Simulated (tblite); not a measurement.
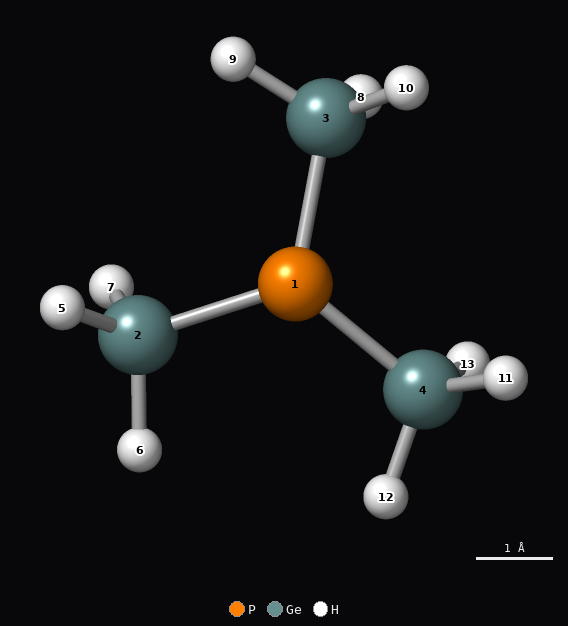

*The input geometry (ball-and-stick view, seen on its broad side; atoms are numbered from 1 in the order of the input). Sticks mark near contacts.*

**Run report: Ge3PH9 (charge −1), geometry relaxation (part 1 of 2)**

- system: Ge3PH9, charge −1, multiplicity 2
- method: GFN2-xTB geometry optimisation, gas phase (tblite 0.8.0)

**Input**
```
{"job": {"kind": "relax", "xc": "GFN2-xTB", "basis": "xTB"}, "charge": -1, "multiplicity": 2}
P     -0.824509    -0.297915    -1.479348
Ge    -1.724423    -0.432960     0.626712
Ge     1.424319    -0.233506    -1.564796
Ge    -1.939895     0.988207    -2.957891
H     -1.587511    -1.837085     1.144740
H     -3.211191    -0.059067     0.541008
H     -1.035179     0.539536     1.533640
H      1.882791     1.221473    -1.381021
H      2.008492    -1.043844    -0.470731
H      1.887062    -0.751207    -2.891309
H     -1.725382     0.446477    -4.361925
H     -3.410519     0.992986    -2.630732
H     -1.412005     2.422835    -2.909856
```

The first line tells a small driver script what to run in tblite; the rest is the geometry in Å.

Hardware: 1 CPU thread, shared host.

Launch command:
```bash
OMP_NUM_THREADS=1 python <driver script> task.json out
```

**Output**
```
step      E/eV     max force
  0    -353.39727    0.923
  1    -353.46334    0.925
  2    -353.93943    1.519
  3    -354.23365    2.196
  4    -354.50047    1.826
  5    -354.68254    1.370
  6    -354.80531    0.864
  7    -354.87441    0.575
  8    -354.90326    0.573
  9    -355.03060    0.906
 10    -355.09422    0.816
 11    -355.14762    0.660
 12    -355.19798    0.679
 13    -355.26236    0.841
 14    -355.31671    0.804
 15    -355.37473    0.601
 16    -355.42515    0.556
 17    -355.46905    0.502
 18    -355.49563    0.598
 19    -355.52476    0.532
 20    -355.54854    0.447
 21    -355.56937    0.372
 22    -355.58568    0.317
 23    -355.59810    0.287
 24    -355.60573    0.258
 25    -355.61297    0.235
 26    -355.62117    0.287
 27    -355.63149    0.376
 28    -355.64555    0.396
 29    -355.66215    0.407
 30    -355.67603    0.248
 31    -355.68476    0.302
 32    -355.69255    0.290
 33    -355.70350    0.323
 34    -355.71783    0.469
 35    -355.73233    0.401
 36    -355.74466    0.243
 37    -355.75231    0.192
 38    -355.75798    0.245
 39    -355.76579    0.352
 40    -355.77403    0.371
 41    -355.78198    0.289
 42    -355.78966    0.219
 43    -355.79695    0.220
 44    -355.80317    0.217
 45    -355.80841    0.210
 46    -355.81222    0.175
 47    -355.81416    0.107
 48    -355.81518    0.080
 49    -355.81609    0.070
 50    -355.81716    0.082
 51    -355.81870    0.117
 52    -355.82084    0.159
 53    -355.82356    0.148
 54    -355.82646    0.152
 55    -355.82925    0.182
 56    -355.83217    0.191
 57    -355.83581    0.196
 58    -355.84059    0.250
 59    -355.84565    0.252
 60    -355.84952    0.155
 61    -355.85148    0.103
 62    -355.85232    0.092
 63    -355.85304    0.072
 64    -355.85368    0.081
 65    -355.85418    0.059
 66    -355.85448    0.044
 67    -355.85462    0.026
 68    -355.85471    0.026
 69    -355.85483    0.034
 70    -355.85497    0.051
 71    -355.85520    0.063
 72    -355.85547    0.057
 73    -355.85570    0.034
 74    -355.85583    0.025
 75    -355.85593    0.027
 76    -355.85606    0.029
 77    -355.85622    0.035
 78    -355.85642    0.045
 79    -355.85669    0.060
 80    -355.85708    0.076
 81    -355.85761    0.079
 82    -355.85819    0.058
 83    -355.85863    0.044
 84    -355.85892    0.045
 85    -355.85921    0.049
 86    -355.85963    0.059
 87    -355.86016    0.053
 88    -355.86070    0.066
 89    -355.86120    0.058
 90    -355.86164    0.059
 91    -355.86197    0.044
 92    -355.86219    0.035
 93    -355.86237    0.037
 94    -355.86261    0.058
 95    -355.86299    0.086
 96    -355.86357    0.098
 97    -355.86428    0.080
 98    -355.86499    0.087
 99    -355.86570    0.079
100    -355.86633    0.126
101    -355.86725    0.154
102    -355.86863    0.137
103    -355.87161    0.122
104    -355.87316    0.115
105    -355.87468    0.105
106    -355.87535    0.073
107    -355.87545    0.082
108    -355.87596    0.044
109    -355.87626    0.035
110    -355.87719    0.068
111    -355.87760    0.078
112    -355.87789    0.063
113    -355.87819    0.029
114    -355.87829    0.023
115    -355.87835    0.015
116    -355.87842    0.019
117    -355.87849    0.024
118    -355.87856    0.019
119    -355.87861    0.018
120    -355.87865    0.015
121    -355.87868    0.012
122    -355.87870    0.015
123    -355.87872    0.015
124    -355.87875    0.012
125    -355.87878    0.014
126    -355.87880    0.011
127    -355.87881    0.014
128    -355.87883    0.013
129    -355.87886    0.010
130    -355.87889    0.013
131    -355.87893    0.017
132    -355.87899    0.019
133    -355.87907    0.024
134    -355.87916    0.024
135    -355.87925    0.024
136    -355.87933    0.023
137    -355.87942    0.023
138    -355.87955    0.026
139    -355.87971    0.027
140    -355.87985    0.024
141    -355.87994    0.021
142    -355.88001    0.024
143    -355.88009    0.030
144    -355.88017    0.034
145    -355.88025    0.022
146    -355.88032    0.016
147    -355.88035    0.016
148    -355.88043    0.019
149    -355.88048    0.020
150    -355.88051    0.018
151    -355.88055    0.016
152    -355.88058    0.017
153    -355.88062    0.015
154    -355.88065    0.017
155    -355.88067    0.015
156    -355.88069    0.009
157    -355.88069    0.009
158    -355.88070    0.008
```

**Trajectory as extended XYZ (Å, eV, eV/Å), 28 frames, from step=0 to step=158**
```
13
Properties=species:S:1:pos:R:3:forces:R:3 step=0 energy=-353.39727
P    -0.8245   -0.2979   -1.4793   -0.0630  -0.0420   0.1540
Ge   -1.7244   -0.4330    0.6267   -0.5460  -0.3710  -0.0030
Ge    1.4243   -0.2335   -1.5648    0.1270   0.0930  -0.2820
Ge   -1.9399    0.9882   -2.9579   -0.0170  -0.0330  -0.6700
H    -1.5875   -1.8371    1.1447   -0.2880  -0.0560   0.8750
H    -3.2112   -0.0591    0.5410    0.3030  -0.0880   0.5480
H    -1.0352    0.5395    1.5336   -0.2440  -0.0730   0.4920
H     1.8828    1.2215   -1.3810    0.2770  -0.4010  -0.1220
H     2.0085   -1.0438   -0.4707    0.5480  -0.0190   0.1690
H     1.8871   -0.7512   -2.8913    0.7080   0.1380  -0.1100
H    -1.7254    0.4465   -4.3619   -0.3620   0.5740  -0.4550
H    -3.4105    0.9930   -2.6307   -0.0680   0.3590  -0.2890
H    -1.4120    2.4228   -2.9099   -0.3750  -0.0800  -0.3060
13
Properties=species:S:1:pos:R:3:forces:R:3 step=6 energy=-354.80531
P    -0.8701   -0.3406   -1.4699    0.1040  -0.4470  -0.5100
Ge   -1.8009   -0.6372    0.7347    0.1550   0.4670   0.7110
Ge    1.4848   -0.3063   -1.6580    0.2950   0.0950   0.2860
Ge   -1.9418    0.9468   -3.1950    0.0820   0.2060   0.0040
H    -1.7888   -1.8737    1.7151   -0.1820  -0.0110   0.1720
H    -3.2392   -0.0687    0.8970   -0.0850  -0.2640  -0.0640
H    -1.2306    0.4137    1.7694    0.0620  -0.2420  -0.0910
H     2.1079    1.0816   -1.4484    0.0180   0.1800  -0.0210
H     2.2957   -1.0059   -0.4682   -0.3030   0.0490  -0.4890
H     2.3349   -0.6720   -2.9510   -0.2060  -0.1000   0.2690
H    -1.9688    0.7926   -4.7609   -0.1610   0.0710  -0.0090
H    -3.4283    1.1909   -2.8428   -0.0110  -0.2910  -0.1340
H    -1.6228    2.4345   -3.1236    0.2330   0.2880  -0.1220
13
Properties=species:S:1:pos:R:3:forces:R:3 step=12 energy=-355.19798
P    -0.8090   -0.5519   -1.7078   -0.1340   0.3600  -0.5600
Ge   -1.7741   -0.6414    0.8926    0.5180  -0.2600  -0.0130
Ge    1.4875   -0.1941   -1.6544   -0.2840  -0.2130   0.0460
Ge   -1.8598    1.0365   -3.2699    0.0700  -0.2440   0.2790
H    -1.9237   -1.8524    1.9336   -0.0840   0.1110   0.1620
H    -3.2556   -0.1927    0.9552   -0.1260   0.0980   0.1110
H    -1.1914    0.4077    1.9261   -0.1890  -0.0560   0.0700
H     2.1582    1.1478   -1.4607    0.0080   0.2690   0.0330
H     2.2409   -1.0278   -0.6106   -0.3050   0.0730   0.1140
H     2.3013   -0.7107   -2.8341   -0.0940   0.0230  -0.3250
H    -2.0808    0.8903   -4.8197    0.1710  -0.0180   0.0250
H    -3.4014    1.0817   -2.9322    0.4600  -0.0460   0.0650
H    -1.5599    2.5630   -3.2195   -0.0110  -0.0970  -0.0070
13
Properties=species:S:1:pos:R:3:forces:R:3 step=18 energy=-355.49563
P    -0.8328   -0.5632   -1.9643    0.3370  -0.3210   0.0580
Ge   -1.6578   -0.6436    0.8681   -0.1620  -0.0630   0.0640
Ge    1.4117   -0.1338   -1.6557   -0.4330  -0.0950  -0.4020
Ge   -1.7920    1.0620   -3.2010   -0.0870  -0.1330  -0.1930
H    -1.9459   -1.8243    1.9574    0.0880   0.0520   0.0580
H    -3.2181   -0.2163    0.9155    0.2350   0.0740  -0.0070
H    -1.1823    0.4335    1.9746   -0.1250  -0.0230   0.0590
H     2.0888    1.2295   -1.4490   -0.0480  -0.0880  -0.0400
H     2.0399   -1.0198   -0.5969   -0.1280   0.0740   0.1180
H     2.1474   -0.7158   -2.8814    0.0610   0.2230   0.0380
H    -1.9711    0.8224   -4.7196    0.2430  -0.0270   0.0470
H    -3.2658    0.9843   -2.8583   -0.0550   0.1130   0.1300
H    -1.4900    2.5412   -3.1910    0.0730   0.2150   0.0690
13
Properties=species:S:1:pos:R:3:forces:R:3 step=24 energy=-355.60573
P    -0.8233   -0.6733   -2.0445   -0.1500  -0.1160   0.0520
Ge   -1.6354   -0.6585    0.8906   -0.0080   0.0470  -0.0770
Ge    1.3426   -0.1435   -1.7283   -0.0180   0.1560  -0.0130
Ge   -1.7714    1.0386   -3.1820    0.0790   0.1110   0.0260
H    -1.9186   -1.8041    1.9911    0.0060  -0.0070   0.0250
H    -3.1496   -0.1814    0.9004    0.0030  -0.0240  -0.0370
H    -1.2381    0.4193    1.9961    0.0500   0.0430   0.0750
H     2.0164    1.2086   -1.4719   -0.1770   0.0360  -0.0560
H     1.8922   -0.9601   -0.5820    0.0360  -0.0990  -0.0110
H     2.1466   -0.6379   -2.9236    0.1690  -0.0260  -0.0250
H    -1.8400    0.7864   -4.7051   -0.0110   0.0590   0.1050
H    -3.2396    1.0084   -2.7905   -0.0280   0.0680  -0.1170
H    -1.4497    2.5534   -3.1517    0.0480  -0.2480   0.0540
13
Properties=species:S:1:pos:R:3:forces:R:3 step=30 energy=-355.67603
P    -0.8910   -0.8164   -2.0419    0.0740   0.1000  -0.1490
Ge   -1.5956   -0.6115    0.8658    0.1040   0.0500   0.0760
Ge    1.2578   -0.1468   -1.7908    0.1450  -0.1000   0.0530
Ge   -1.7485    0.9941   -3.0930   -0.1210  -0.1910   0.0150
H    -1.8667   -1.7862    1.9514   -0.0480   0.0350  -0.0410
H    -3.1201   -0.1619    0.8216    0.0180  -0.0230   0.0410
H    -1.2238    0.4516    2.0262   -0.0440   0.0130  -0.0010
H     1.8032    1.2729   -1.5229   -0.1980  -0.1470  -0.0170
H     1.7961   -0.9649   -0.6214    0.1290   0.0940  -0.0450
H     2.2272   -0.5848   -2.9248   -0.1710   0.0540   0.1090
H    -1.7345    0.7777   -4.5996   -0.0260   0.0150  -0.1710
H    -3.2419    1.0839   -2.8308   -0.0180   0.0160  -0.0240
H    -1.3302    2.4483   -3.0413    0.1570   0.0840   0.1530
13
Properties=species:S:1:pos:R:3:forces:R:3 step=36 energy=-355.74466
P    -0.9155   -0.9328   -2.0982   -0.0820  -0.2230   0.0490
Ge   -1.5194   -0.5452    0.8530   -0.0160   0.0440   0.0460
Ge    1.2014   -0.1937   -1.8233   -0.1060  -0.2020   0.0840
Ge   -1.7622    0.9269   -3.0454    0.0580   0.1460  -0.1790
H    -1.8375   -1.7468    1.8914    0.0480   0.0080  -0.0700
H    -3.0611   -0.1540    0.7742    0.0310   0.0310  -0.0150
H    -1.2400    0.5016    2.0732   -0.0210  -0.0130  -0.0410
H     1.4831    1.2608   -1.5771    0.0480   0.2210   0.0900
H     1.8086   -0.9298   -0.6491    0.0840   0.0620   0.0660
H     2.2395   -0.5112   -2.8997   -0.0730  -0.0210  -0.1170
H    -1.6534    0.7916   -4.5764   -0.0570   0.1010   0.0220
H    -3.2633    1.1710   -2.8836    0.1370  -0.0630   0.0340
H    -1.1481    2.3175   -2.8405   -0.0510  -0.0890   0.0310
13
Properties=species:S:1:pos:R:3:forces:R:3 step=42 energy=-355.78966
P    -0.9637   -1.0120   -2.1149    0.1000  -0.0310   0.0940
Ge   -1.4871   -0.4926    0.8345    0.0020   0.0090  -0.2140
Ge    1.1482   -0.2342   -1.7796   -0.0670   0.1800   0.0080
Ge   -1.7278    0.8958   -3.0624    0.1050   0.0250   0.1330
H    -1.7931   -1.7293    1.7977    0.0430  -0.0220   0.0200
H    -3.0217   -0.1289    0.7403   -0.0200   0.0360  -0.0180
H    -1.2539    0.5242    2.0571    0.0090   0.0310   0.0990
H     1.3738    1.2750   -1.5498   -0.0150  -0.2180  -0.0140
H     1.8680   -0.8844   -0.6027   -0.0290   0.0170  -0.0740
H     2.1364   -0.5012   -2.9374   -0.0660   0.0090   0.0800
H    -1.6440    0.8354   -4.5894    0.0060   0.1020  -0.0350
H    -3.2104    1.1563   -2.8597   -0.0200  -0.0240  -0.0010
H    -1.0925    2.2519   -2.7351   -0.0480  -0.1150  -0.0800
13
Properties=species:S:1:pos:R:3:forces:R:3 step=48 energy=-355.81518
P    -0.9835   -1.0863   -2.0791   -0.0460  -0.0020  -0.0640
Ge   -1.4507   -0.4242    0.7514    0.0150   0.0450   0.0150
Ge    1.0875   -0.2396   -1.7543    0.0280   0.0220  -0.0270
Ge   -1.7017    0.8522   -3.0085   -0.0120  -0.0780  -0.0100
H    -1.7168   -1.7152    1.6707    0.0190   0.0450  -0.0470
H    -2.9989   -0.0899    0.6658    0.0060   0.0090   0.0000
H    -1.2456    0.5576    2.0465   -0.0250  -0.0160   0.0420
H     1.2466    1.2585   -1.5375    0.0320  -0.0270   0.0230
H     1.8570   -0.8521   -0.6020    0.0190  -0.0430   0.0200
H     2.0406   -0.4811   -2.9340    0.0200   0.0140   0.0190
H    -1.5900    0.8582   -4.5413    0.0110   0.0260   0.0340
H    -3.1801    1.1484   -2.8330   -0.0440  -0.0120   0.0090
H    -1.0323    2.1694   -2.6461   -0.0220   0.0150  -0.0130
13
Properties=species:S:1:pos:R:3:forces:R:3 step=54 energy=-355.82646
P    -0.9984   -1.1193   -2.0746    0.0860  -0.0060   0.0300
Ge   -1.4322   -0.3382    0.7131    0.0120   0.0450  -0.0420
Ge    1.0790   -0.2578   -1.7404   -0.0330  -0.0900   0.0510
Ge   -1.7272    0.8173   -2.9870   -0.0220   0.0600   0.0370
H    -1.6527   -1.6725    1.5458    0.0100  -0.0320  -0.0230
H    -2.9899   -0.0553    0.6294    0.0080   0.0220   0.0120
H    -1.2644    0.5571    2.0745   -0.0260   0.0250   0.0450
H     1.2375    1.2298   -1.5015    0.0030   0.0590   0.0410
H     1.8749   -0.8789   -0.5991   -0.0630  -0.0230  -0.0530
H     2.0312   -0.4642   -2.9205    0.0560  -0.0220  -0.0570
H    -1.5649    0.8872   -4.5027   -0.0590  -0.0740  -0.1190
H    -3.2093    1.1254   -2.8147    0.0430  -0.0460  -0.0300
H    -1.0515    2.1254   -2.6239   -0.0140   0.0810   0.1080
13
Properties=species:S:1:pos:R:3:forces:R:3 step=60 energy=-355.84952
P    -0.9713   -1.0921   -2.0378   -0.0540   0.0140   0.0330
Ge   -1.4262   -0.2073    0.6459    0.0090  -0.0090   0.0590
Ge    1.1140   -0.2754   -1.7043    0.0470   0.0880  -0.1180
Ge   -1.7594    0.8186   -2.9645    0.0470   0.0550  -0.0380
H    -1.5623   -1.6306    1.3350    0.0130   0.0180  -0.0150
H    -3.0018    0.0002    0.5992    0.0100   0.0130  -0.0090
H    -1.2961    0.5610    2.1284   -0.0270  -0.0050  -0.0240
H     1.3469    1.2030   -1.4001   -0.0340  -0.0840  -0.0160
H     1.8783   -0.9841   -0.6050    0.0030  -0.0390   0.0280
H     2.0464   -0.4900   -2.9135   -0.0030   0.0280   0.0490
H    -1.6133    0.8524   -4.4986   -0.0370  -0.0040   0.0740
H    -3.2618    1.0242   -2.7921    0.0850  -0.0120  -0.0310
H    -1.1615    2.1761   -2.5942   -0.0600  -0.0620   0.0090
13
Properties=species:S:1:pos:R:3:forces:R:3 step=66 energy=-355.85448
P    -0.9796   -1.0941   -2.0227   -0.0050   0.0230   0.0060
Ge   -1.4185   -0.1863    0.6468   -0.0010  -0.0020  -0.0110
Ge    1.1143   -0.2814   -1.7204   -0.0010  -0.0080   0.0170
Ge   -1.7565    0.8152   -2.9571    0.0380  -0.0200  -0.0100
H    -1.5422   -1.6195    1.3033   -0.0020   0.0070   0.0190
H    -2.9937    0.0151    0.5879    0.0170  -0.0030  -0.0080
H    -1.3124    0.5618    2.1340   -0.0120   0.0020   0.0090
H     1.3312    1.1880   -1.3964   -0.0080  -0.0040  -0.0060
H     1.8660   -0.9982   -0.6119   -0.0020  -0.0100  -0.0170
H     2.0655   -0.4770   -2.9110   -0.0020   0.0040  -0.0100
H    -1.6144    0.8459   -4.4845    0.0100   0.0150   0.0090
H    -3.2513    1.0205   -2.8003   -0.0310  -0.0150   0.0020
H    -1.1764    2.1661   -2.5694   -0.0020   0.0110   0.0000
```

Cost: the GFN2-xTB geometry optimisation behind this (13 atoms in its input) needed 4 s on one thread of Intel Xeon 6975P-C. The machine was shared with other jobs, which can slow a run.
